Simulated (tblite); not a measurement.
Geometry relaxation, with input and output: C$_{6}$H$_{7}$N

C$_{6}$H$_{7}$N, computed with GFN2-xTB geometry optimisation, gas phase (tblite 0.8.0).

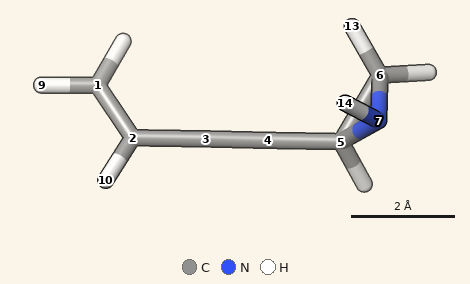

*The input geometry (stick view, seen at a tilt; atoms are numbered from 1 in the order of the input).*

Bond lengths as drawn: C–C 1.20 to 1.50 Å, C–H 1.08 to 1.09 Å, C–N 1.46 Å and H–N 1.02 Å.

## The input
```
{"job": {"xc": "GFN2-xTB", "basis": "xTB", "kind": "relax"}, "charge": 0, "multiplicity": 1}
C     -3.070600    -0.447000     0.496900
C     -2.129600    -1.167400    -0.100800
C     -0.810500    -0.658600    -0.298200
C      0.285500    -0.215400    -0.489600
C      1.603100     0.291400    -0.688300
C      2.155500     1.304700     0.268800
N      2.663400    -0.059000     0.246000
H     -2.891000     0.575300     0.842800
H     -4.066800    -0.858000     0.651900
H     -2.338200    -2.185600    -0.418500
H      1.922700     0.372200    -1.731100
H      2.825400     2.060200    -0.115000
H      1.572900     1.596700     1.146900
H      2.277500    -0.610100     1.017000
```

The first line tells a small driver script what to run in tblite; the rest is the geometry in Å.

Machine: 1 CPU thread, shared host.

Run as:
```bash
OMP_NUM_THREADS=1 python <driver script> task.json out
```

## Output
```
step      E/eV     max force
  0    -522.53938    1.451
  1    -522.53624    2.459
  2    -522.56742    0.451
  3    -522.57305    0.316
  4    -522.57752    0.171
  5    -522.58178    0.139
  6    -522.58372    0.129
  7    -522.58634    0.112
  8    -522.58746    0.095
  9    -522.58838    0.071
 10    -522.58886    0.054
 11    -522.58912    0.037
 12    -522.58932    0.038
 13    -522.58953    0.037
 14    -522.58970    0.033
 15    -522.58981    0.027
 16    -522.58990    0.027
 17    -522.59002    0.032
 18    -522.59015    0.034
 19    -522.59028    0.033
 20    -522.59039    0.027
 21    -522.59052    0.034
 22    -522.59064    0.034
 23    -522.59075    0.022
 24    -522.59082    0.020
 25    -522.59088    0.018
 26    -522.59093    0.025
 27    -522.59099    0.020
 28    -522.59103    0.014
 29    -522.59105    0.011
 30    -522.59107    0.011
 31    -522.59108    0.010
 32    -522.59109    0.009
 33    -522.59110    0.010
 34    -522.59112    0.012
 35    -522.59114    0.016
 36    -522.59117    0.018
 37    -522.59120    0.013
 38    -522.59124    0.019
 39    -522.59129    0.022
 40    -522.59137    0.033
 41    -522.59147    0.038
 42    -522.59156    0.030
 43    -522.59166    0.023
 44    -522.59175    0.025
 45    -522.59183    0.020
 46    -522.59188    0.017
 47    -522.59191    0.014
 48    -522.59192    0.013
 49    -522.59195    0.015
 50    -522.59197    0.014
 51    -522.59200    0.013
 52    -522.59203    0.017
 53    -522.59207    0.018
 54    -522.59213    0.020
 55    -522.59220    0.026
 56    -522.59228    0.026
 57    -522.59236    0.029
 58    -522.59245    0.033
 59    -522.59257    0.038
 60    -522.59271    0.037
 61    -522.59288    0.039
 62    -522.59305    0.034
 63    -522.59325    0.036
 64    -522.59346    0.059
 65    -522.59316    0.110
 66    -522.59390    0.051
 67    -522.59414    0.044
 68    -522.59456    0.111
 69    -522.59497    0.055
 70    -522.59527    0.062
 71    -522.59419    0.236
 72    -522.59630    0.054
 73    -522.59678    0.075
 74    -522.58976    0.478
 75    -522.59755    0.055
 76    -522.59803    0.059
 77    -522.59402    0.402
 78    -522.59909    0.057
 79    -522.59969    0.056
 80    -522.59880    0.279
 81    -522.60091    0.050
 82    -522.60138    0.060
 83    -522.60212    0.115
 84    -522.60247    0.064
 85    -522.60277    0.031
 86    -522.60295    0.033
 87    -522.60328    0.038
 88    -522.60358    0.050
 89    -522.60385    0.048
 90    -522.60407    0.052
 91    -522.60430    0.053
 92    -522.60458    0.057
 93    -522.60498    0.067
 94    -522.60549    0.070
 95    -522.60585    0.122
 96    -522.60663    0.078
 97    -522.60727    0.062
 98    -522.60781    0.103
 99    -522.60819    0.096
100    -522.60852    0.036
101    -522.60867    0.047
102    -522.60878    0.030
103    -522.60886    0.029
104    -522.60894    0.030
105    -522.60905    0.022
106    -522.60915    0.023
107    -522.60921    0.017
108    -522.60925    0.011
109    -522.60927    0.011
110    -522.60928    0.010
111    -522.60930    0.009
112    -522.60931    0.007
113    -522.60931    0.006
114    -522.60932    0.006
115    -522.60933    0.007
116    -522.60933    0.005
117    -522.60934    0.004
118    -522.60934    0.005
119    -522.60935    0.008
120    -522.60936    0.010
121    -522.60937    0.013
122    -522.60939    0.013
123    -522.60941    0.009
124    -522.60943    0.011
125    -522.60946    0.011
126    -522.60948    0.014
127    -522.60951    0.018
128    -522.60955    0.014
129    -522.60958    0.013
130    -522.60961    0.009
131    -522.60962    0.007
132    -522.60963    0.006
133    -522.60963    0.005
134    -522.60963    0.004
135    -522.60964    0.007
136    -522.60964    0.006
137    -522.60964    0.003
```

## Trajectory as extended XYZ (Å, eV, eV/Å), 12 frames, from step=0 to step=137
```
14
Properties=species:S:1:pos:R:3:forces:R:3 step=0 energy=-522.53938
C    -3.0706   -0.4470    0.4969   -0.3430   0.2550   0.1750
C    -2.1296   -1.1674   -0.1008    0.4730   0.2190   0.1310
C    -0.8105   -0.6586   -0.2982   -1.2920  -0.6510   0.1070
C     0.2855   -0.2154   -0.4896    0.5910   0.2560  -0.2470
C     1.6031    0.2914   -0.6883    0.2520   0.4550   0.0780
C     2.1555    1.3047    0.2688   -0.1490  -0.5030   0.2010
N     2.6634   -0.0590    0.2460   -0.2610   0.0800   0.0480
H    -2.8910    0.5753    0.8428   -0.0990  -0.5200  -0.1750
H    -4.0668   -0.8580    0.6519    0.3250   0.2300  -0.0180
H    -2.3382   -2.1856   -0.4185    0.2030   0.1700  -0.0610
H     1.9227    0.3722   -1.7311   -0.0690  -0.0840   0.2370
H     2.8254    2.0602   -0.1150    0.0340  -0.0350   0.0310
H     1.5729    1.5967    1.1469    0.0410   0.0590  -0.3950
H     2.2775   -0.6101    1.0170    0.2950   0.0690  -0.1110
14
Properties=species:S:1:pos:R:3:forces:R:3 step=12 energy=-522.58932
C    -3.0799   -0.4481    0.5019   -0.0080  -0.0060  -0.0090
C    -2.1259   -1.1620   -0.0855    0.0170   0.0150   0.0080
C    -0.8242   -0.6634   -0.2978    0.0180   0.0310  -0.0070
C     0.2684   -0.1984   -0.5062    0.0210  -0.0060   0.0080
C     1.5956    0.3040   -0.6847    0.0080  -0.0020   0.0030
C     2.1516    1.2937    0.2768    0.0010   0.0020  -0.0020
N     2.6533   -0.0576    0.2465   -0.0060  -0.0260  -0.0270
H    -2.9004    0.5588    0.8403    0.0010   0.0000   0.0090
H    -4.0684   -0.8429    0.6571   -0.0220  -0.0220   0.0040
H    -2.3042   -2.1736   -0.4302   -0.0050   0.0120   0.0040
H     1.9221    0.3633   -1.7199    0.0010  -0.0220   0.0230
H     2.8399    2.0396   -0.0969    0.0070   0.0160   0.0100
H     1.5368    1.6209    1.1077   -0.0260  -0.0030  -0.0100
H     2.3346   -0.6349    1.0198   -0.0060   0.0110  -0.0130
14
Properties=species:S:1:pos:R:3:forces:R:3 step=24 energy=-522.59082
C    -3.0865   -0.4494    0.5075   -0.0110   0.0050  -0.0050
C    -2.1218   -1.1461   -0.0828   -0.0100  -0.0010   0.0120
C    -0.8232   -0.6406   -0.2941   -0.0040   0.0080   0.0000
C     0.2775   -0.1991   -0.5098   -0.0030  -0.0020  -0.0140
C     1.6055    0.2978   -0.6913    0.0060   0.0020   0.0010
C     2.1501    1.2914    0.2722    0.0090  -0.0010   0.0120
N     2.6565   -0.0588    0.2472    0.0030  -0.0030   0.0030
H    -2.9247    0.5576    0.8546    0.0110   0.0000   0.0050
H    -4.0699   -0.8604    0.6573   -0.0040  -0.0150   0.0000
H    -2.2909   -2.1573   -0.4330   -0.0050  -0.0020  -0.0040
H     1.9345    0.3444   -1.7253    0.0150   0.0090   0.0000
H     2.8400    2.0438   -0.0854    0.0010  -0.0050  -0.0190
H     1.5183    1.6122    1.0931   -0.0060   0.0060   0.0030
H     2.3340   -0.6359    1.0186   -0.0020   0.0000   0.0030
14
Properties=species:S:1:pos:R:3:forces:R:3 step=37 energy=-522.59120
C    -3.0900   -0.4526    0.5126   -0.0010   0.0020  -0.0080
C    -2.1228   -1.1402   -0.0845    0.0080   0.0000   0.0020
C    -0.8256   -0.6299   -0.2977    0.0020  -0.0030   0.0050
C     0.2790   -0.1994   -0.5175   -0.0050   0.0110  -0.0060
C     1.6094    0.2957   -0.6926   -0.0040  -0.0010   0.0020
C     2.1521    1.2905    0.2713   -0.0070   0.0040  -0.0100
N     2.6544   -0.0613    0.2526   -0.0010   0.0090   0.0100
H    -2.9332    0.5528    0.8670    0.0080  -0.0030   0.0000
H    -4.0707   -0.8710    0.6607    0.0040  -0.0080   0.0040
H    -2.2886   -2.1509   -0.4392   -0.0030   0.0100  -0.0050
H     1.9484    0.3425   -1.7236   -0.0100  -0.0070   0.0030
H     2.8438    2.0390   -0.0915    0.0060  -0.0060   0.0020
H     1.5172    1.6192    1.0871    0.0060  -0.0090  -0.0030
H     2.3260   -0.6349    1.0242   -0.0030   0.0010   0.0040
14
Properties=species:S:1:pos:R:3:forces:R:3 step=49 energy=-522.59195
C    -3.0893   -0.4686    0.5291    0.0000  -0.0010  -0.0020
C    -2.1253   -1.1298   -0.1020   -0.0050   0.0040   0.0050
C    -0.8325   -0.6095   -0.3135    0.0070  -0.0010   0.0020
C     0.2723   -0.1768   -0.5278    0.0030  -0.0020   0.0010
C     1.6121    0.2953   -0.6922    0.0080  -0.0120   0.0020
C     2.1637    1.2950    0.2607   -0.0030   0.0080  -0.0020
N     2.6345   -0.0676    0.2767   -0.0060  -0.0040  -0.0040
H    -2.9366    0.5278    0.9097    0.0060  -0.0070   0.0070
H    -4.0618   -0.9039    0.6820   -0.0040   0.0080  -0.0040
H    -2.2904   -2.1300   -0.4852    0.0000  -0.0010  -0.0060
H     1.9667    0.3134   -1.7187   -0.0010  -0.0010   0.0020
H     2.8805    2.0180   -0.1042    0.0030   0.0080  -0.0070
H     1.5261    1.6543    1.0607   -0.0080   0.0000   0.0070
H     2.2795   -0.6181    1.0535    0.0000   0.0000   0.0000
14
Properties=species:S:1:pos:R:3:forces:R:3 step=62 energy=-522.59305
C    -3.0798   -0.4895    0.5591   -0.0040  -0.0120   0.0140
C    -2.1306   -1.1142   -0.1286    0.0050   0.0010  -0.0150
C    -0.8334   -0.5961   -0.3145   -0.0010  -0.0250  -0.0160
C     0.2739   -0.1741   -0.5363    0.0010   0.0010   0.0090
C     1.6204    0.2792   -0.6894   -0.0010   0.0170  -0.0020
C     2.1656    1.3050    0.2392    0.0140   0.0020   0.0060
N     2.6122   -0.0642    0.3166    0.0070   0.0090   0.0170
H    -2.9050    0.4667    1.0247   -0.0080  -0.0090  -0.0170
H    -4.0598   -0.9182    0.6776   -0.0060   0.0070   0.0190
H    -2.3101   -2.0792   -0.5897   -0.0180   0.0290   0.0010
H     1.9970    0.2559   -1.7072    0.0110  -0.0030  -0.0160
H     2.9063    1.9988   -0.1340    0.0020   0.0180  -0.0210
H     1.5190    1.7086    1.0104   -0.0150  -0.0210   0.0000
H     2.2234   -0.5791    1.1011    0.0130  -0.0120   0.0210
14
Properties=species:S:1:pos:R:3:forces:R:3 step=74 energy=-522.58976
C    -3.0390   -0.5541    0.6495    0.2390   0.0260  -0.0500
C    -2.1675   -1.0493   -0.2339   -0.1900  -0.0170   0.1150
C    -0.8322   -0.6069   -0.3535   -0.0500   0.0500  -0.0720
C     0.2908   -0.2039   -0.5385   -0.0030  -0.0770  -0.0180
C     1.6564    0.2068   -0.6601    0.0450   0.0520   0.0330
C     2.1595    1.3360    0.1740   -0.0450  -0.0980   0.0050
N     2.5835   -0.0191    0.4397   -0.1030   0.1080  -0.0010
H    -2.7864    0.2428    1.3506   -0.0190  -0.3430  -0.3330
H    -4.0452   -0.9375    0.7015    0.0380   0.0500   0.0160
H    -2.4571   -1.8512   -0.9246    0.1070   0.3240   0.2800
H     2.1022    0.0645   -1.6431   -0.0790  -0.0170   0.0730
H     2.9290    1.9798   -0.2344   -0.0510  -0.0320   0.0160
H     1.4599    1.8293    0.8447    0.0890  -0.0510  -0.0340
H     2.1456   -0.4375    1.2568    0.0220   0.0270  -0.0280
14
Properties=species:S:1:pos:R:3:forces:R:3 step=87 energy=-522.60328
C    -3.0200   -0.5716    0.6603    0.0030   0.0000  -0.0220
C    -2.1817   -1.0291   -0.2643    0.0000   0.0220   0.0120
C    -0.8486   -0.5910   -0.3899    0.0070  -0.0120   0.0160
C     0.2943   -0.2339   -0.5332    0.0050   0.0110   0.0100
C     1.6565    0.1831   -0.6409    0.0010  -0.0010  -0.0050
C     2.1433    1.3379    0.1632    0.0030   0.0000   0.0090
N     2.5836   -0.0005    0.4643    0.0070   0.0030   0.0020
H    -2.7214    0.1828    1.3692    0.0060  -0.0150   0.0140
H    -4.0312   -0.9334    0.7341    0.0080   0.0020  -0.0080
H    -2.4901   -1.7805   -0.9814   -0.0060  -0.0050   0.0080
H     2.1050    0.0151   -1.6162    0.0040   0.0060   0.0040
H     2.8988    1.9834   -0.2651    0.0010  -0.0130   0.0050
H     1.4487    1.8371    0.8304   -0.0120  -0.0030  -0.0210
H     2.1621   -0.3998    1.2982   -0.0290   0.0040  -0.0240
14
Properties=species:S:1:pos:R:3:forces:R:3 step=99 energy=-522.60819
C    -2.9729   -0.6444    0.7158   -0.0610   0.0330   0.0660
C    -2.1960   -0.9484   -0.3169    0.0280  -0.0300  -0.0430
C    -0.8468   -0.5607   -0.4175   -0.0480  -0.0150   0.0060
C     0.3090   -0.2473   -0.5534    0.0300   0.0090  -0.0190
C     1.6835    0.1304   -0.6204    0.0000   0.0060   0.0040
C     2.1341    1.3472    0.1092    0.0060   0.0140  -0.0110
N     2.5250    0.0370    0.5615   -0.0040   0.0140   0.0060
H    -2.6074   -0.0590    1.5435   -0.0070  -0.0200   0.0100
H    -3.9990   -0.9677    0.7644    0.0200   0.0170  -0.0040
H    -2.5714   -1.5305   -1.1490   -0.0110  -0.0210  -0.0200
H     2.1875   -0.1323   -1.5442    0.0290  -0.0080  -0.0260
H     2.9312    1.9400   -0.3180    0.0150   0.0040  -0.0040
H     1.3957    1.9139    0.6654    0.0070   0.0070   0.0190
H     2.0269   -0.2788    1.3884   -0.0020  -0.0110   0.0160
14
Properties=species:S:1:pos:R:3:forces:R:3 step=112 energy=-522.60931
C    -2.9558   -0.6721    0.7321    0.0000   0.0010  -0.0040
C    -2.2041   -0.9280   -0.3338    0.0020  -0.0040   0.0010
C    -0.8490   -0.5591   -0.4329    0.0020   0.0010  -0.0010
C     0.3086   -0.2482   -0.5669    0.0040  -0.0030   0.0040
C     1.6883    0.1174   -0.6119   -0.0010   0.0020  -0.0020
C     2.1351    1.3528    0.0900    0.0020   0.0010   0.0020
N     2.4972    0.0536    0.5953   -0.0040  -0.0020  -0.0020
H    -2.5602   -0.1565    1.5916   -0.0050  -0.0030  -0.0010
H    -3.9889   -0.9702    0.7772   -0.0010   0.0000   0.0020
H    -2.6083   -1.4480   -1.1941    0.0020   0.0050   0.0000
H     2.2173   -0.1791   -1.5126   -0.0070  -0.0010   0.0020
H     2.9519    1.9204   -0.3352    0.0010  -0.0010  -0.0010
H     1.3931    1.9475    0.6116    0.0010  -0.0010   0.0000
H     1.9739   -0.2310    1.4185    0.0030   0.0050  -0.0010
14
Properties=species:S:1:pos:R:3:forces:R:3 step=124 energy=-522.60943
C    -2.9539   -0.6868    0.7357   -0.0010  -0.0050   0.0050
C    -2.2085   -0.9172   -0.3402    0.0000   0.0040   0.0010
C    -0.8510   -0.5557   -0.4324   -0.0010   0.0020  -0.0050
C     0.3085   -0.2498   -0.5598    0.0000   0.0020  -0.0040
C     1.6894    0.1104   -0.6042    0.0000   0.0090  -0.0030
C     2.1386    1.3551    0.0797    0.0050   0.0000   0.0100
N     2.4926    0.0622    0.6070    0.0040   0.0020  -0.0010
H    -2.5490   -0.2011    1.6080   -0.0050  -0.0010   0.0080
H    -3.9890   -0.9781    0.7789   -0.0020   0.0020  -0.0060
H    -2.6200   -1.4049   -1.2156    0.0000  -0.0050   0.0000
H     2.2195   -0.2012   -1.4990    0.0030  -0.0050   0.0000
H     2.9604    1.9126   -0.3497   -0.0050  -0.0090  -0.0040
H     1.3974    1.9620    0.5884    0.0000  -0.0060   0.0010
H     1.9643   -0.2078    1.4320    0.0040   0.0070  -0.0010
14
Properties=species:S:1:pos:R:3:forces:R:3 step=137 energy=-522.60964
C    -2.9615   -0.7029    0.7383   -0.0010   0.0000   0.0000
C    -2.2127   -0.9049   -0.3410    0.0000  -0.0010   0.0000
C    -0.8535   -0.5474   -0.4238   -0.0020   0.0010   0.0000
C     0.3078   -0.2471   -0.5494    0.0030   0.0000   0.0000
C     1.6906    0.1056   -0.5969    0.0000   0.0000   0.0000
C     2.1474    1.3570    0.0693    0.0000   0.0000  -0.0010
N     2.4962    0.0699    0.6133    0.0000   0.0000  -0.0010
H    -2.5609   -0.2446    1.6273    0.0010   0.0000   0.0000
H    -3.9982   -0.9905    0.7659   -0.0010  -0.0010   0.0000
H    -2.6240   -1.3674   -1.2303   -0.0010   0.0000   0.0000
H     2.2188   -0.2213   -1.4876    0.0000  -0.0010   0.0010
H     2.9702    1.9038   -0.3715    0.0000   0.0000   0.0020
H     1.4100    1.9738    0.5713    0.0020   0.0000   0.0000
H     1.9693   -0.1847    1.4440   -0.0010   0.0010  -0.0020
```

## Results in brief

- outcome: converged
- total energy: −522.6096 eV
- wall time: 0.64 s
- peak memory: 0.18 GiB

Hardware used: one thread of Arm Neoverse V1. The machine was shared with other jobs.
